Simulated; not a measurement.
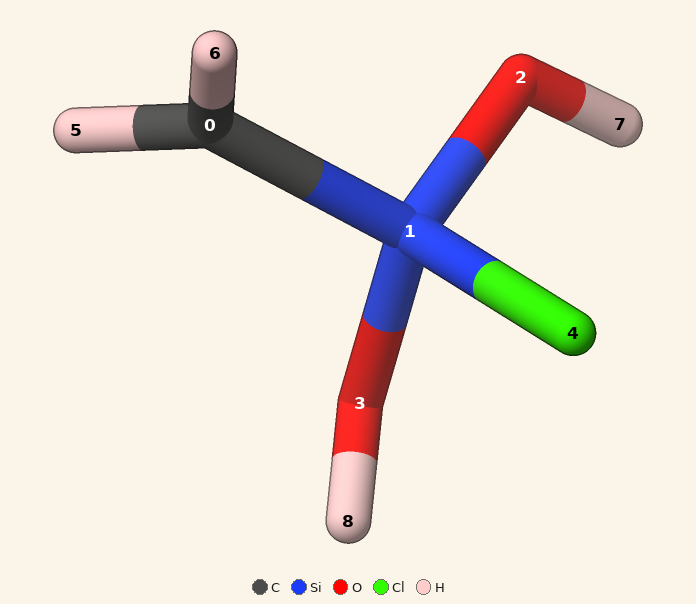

Starting geometry of the run. Atoms are numbered from 0, in the order of the input.

Input:

```yaml
crystal:
  periodic: [false, false, false]
  atoms:
    - {symbol: C, position_ang: [-0.389142, 0.797018, -1.279621]}
    - {symbol: Si, position_ang: [0.199655, -0.169233, 0.169055]}
    - {symbol: O, position_ang: [0.194826, -1.784142, -0.221239]}
    - {symbol: O, position_ang: [-0.746128, 0.024642, 1.532927]}
    - {symbol: Cl, position_ang: [2.138919, 0.476039, 0.635117]}
    - {symbol: H, position_ang: [-1.448710, 1.085561, -1.385677]}
    - {symbol: H, position_ang: [0.280219, 1.126078, -2.091448]}
    - {symbol: H, position_ang: [0.370725, -2.383719, 0.526311]}
    - {symbol: H, position_ang: [-0.511866, 0.781457, 2.097374]}
basis:
  gaussian: {orbitals: def2-TZVP}
magnetization: {spin_polarized: true, initial_magnetization: 1}
hamiltonian: {xc: pbe0, dispersion: d4}
relax: {f_tol: 0.005, max_steps: 150}
```

Command:

```sh
dft run in.yaml --threads 2 --pin off --events-out ev --progress --plain --max-ram 32768MiB --backend cuda --devices 0, --max-vram 18GiB
```

What the program printed (its end):

```
mean field -25589.36721551 eV, -940.3919000739 hartree, gradient 2.1e-5 eV, S^2 0.754249; 1 other end points of the search recorded, 0 dependent functions left out
the calculation of the forces begins
reference -25589.36724423 eV, -940.3919011293 hartree; 29, 28 occupied and 162, 163 virtual orbitals, 1194 factors
Total energy: -25589.55577453 eV, -940.3988294901 hartree
Atom 0 at    -0.388842     0.789831    -1.260102 Å, force    -0.002229     0.002029     0.001643 eV/Å
Atom 1 at     0.195377    -0.169891     0.174858 Å, force    -0.000717    -0.000184     0.000759 eV/Å
Atom 2 at     0.182723    -1.750591    -0.201845 Å, force     0.000968    -0.002620     0.000491 eV/Å
Atom 3 at    -0.718376     0.035802     1.514199 Å, force     0.002096     0.000515    -0.002461 eV/Å
Atom 4 at     2.115165     0.448181     0.623865 Å, force     0.000441    -0.000204     0.001121 eV/Å
Atom 5 at    -1.431745     1.065767    -1.377042 Å, force    -0.000563    -0.000139    -0.001140 eV/Å
Atom 6 at     0.274196     1.116707    -2.053213 Å, force     0.000826    -0.000945    -0.000777 eV/Å
Atom 7 at     0.390201    -2.377074     0.494380 Å, force    -0.000518     0.001347    -0.000906 eV/Å
Atom 8 at    -0.530200     0.794968     2.067699 Å, force    -0.000304     0.000200     0.001271 eV/Å
Dipole moment:    -0.133224     0.136888     0.132470 e Å
```

Cost: the PBE0-D4/def2-TZVP relaxation behind this (9 atoms in its input) needed 20 s of wall time on one NVIDIA H100 GPU, with 2 threads of AMD EPYC 7R13. The host and GPU were shared, and the program was a development build.
